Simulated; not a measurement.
The input:

```
crystal:
  lattice:
    - [3.4564176509, 0.0, 0.0]
    - [0.0, 3.4564176509, 0.0]
    - [0.0, 0.0, 4.5303759923]
  atoms:
    - { symbol: Yb, position: [0.0, 0.0, 0.0] }
    - { symbol: Sn, position: [0.5, 0.5, 0.5] }
basis:
  ecutwfc: 420
  ecutrho_ratio: 4
kpoints:
  mp_grid: { grid: [9, 9, 6] }
hamiltonian:
  xc: pbe
  hubbard:
    sites: [{ species: Yb, l: f, u_eff: linear-response }]
    lr: { qmesh: [3, 3, 3] }
scf:
  occupations: { method: gaussian, width: 0.05 }
output:
  forces: true
  stress: true
  eigenvalues: true
  populations: true
  hubbard: { sites: [{ species: Yb, l: f }] }
  dos: { projected: true, de: 0.02 }
  write_density: true
  write_potential: true
  elf: true
  volumetric_format: npy
```

Launched with:
```bash
dft run input.yaml --threads 4 --pin off --max-ram 6144MiB --backend cpu --events-out ev --progress --plain --runs-dir out
```

What will the density of states look like?

It is a metal. The density of states at the Fermi level is about 0.66 per eV and cell (mean within 0.25 eV), or 0.33 per atom. By projected weight, the states within 0.3 eV of the Fermi level are Sn 5p (50 %) and Yb 5d (35 %). Over the range shown, the centre of the Yb 4f weight lies 2.5 eV below the Fermi level, and the shell is essentially full.

Spin-orbit coupling is left out, which matters for Yb.

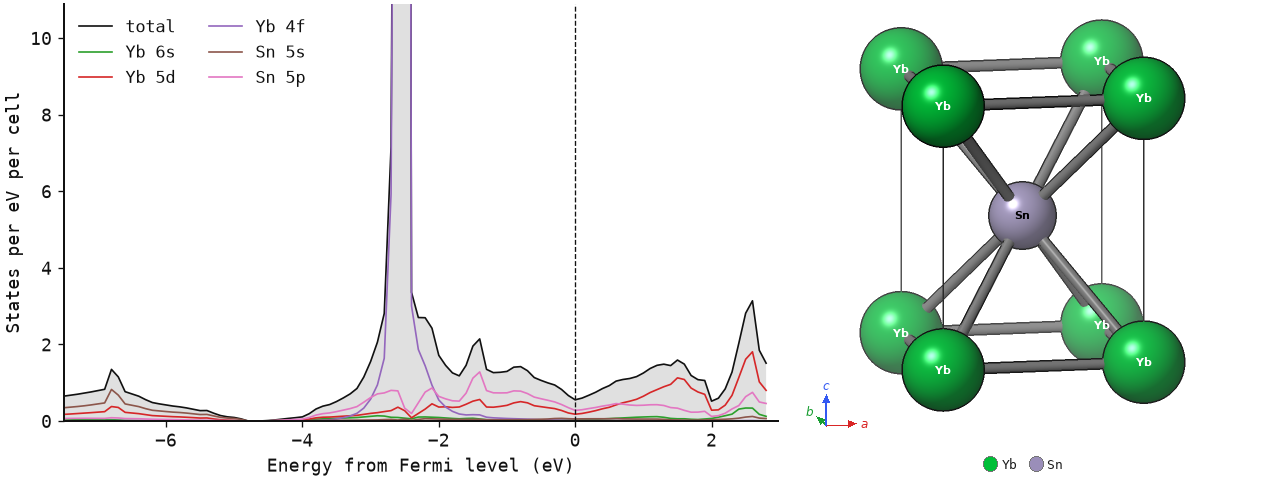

Density of states, beside the structure. Energies are counted from the Fermi level. The partial curves are projected on Löwdin-orthogonalised atomic shells.

The run behind this (2 atoms in its input) took 62 s of wall time on 4 threads of Arm Neoverse V2, with a peak memory of 0.94 GiB. The host was shared, so the time is rough. The program was a development build.
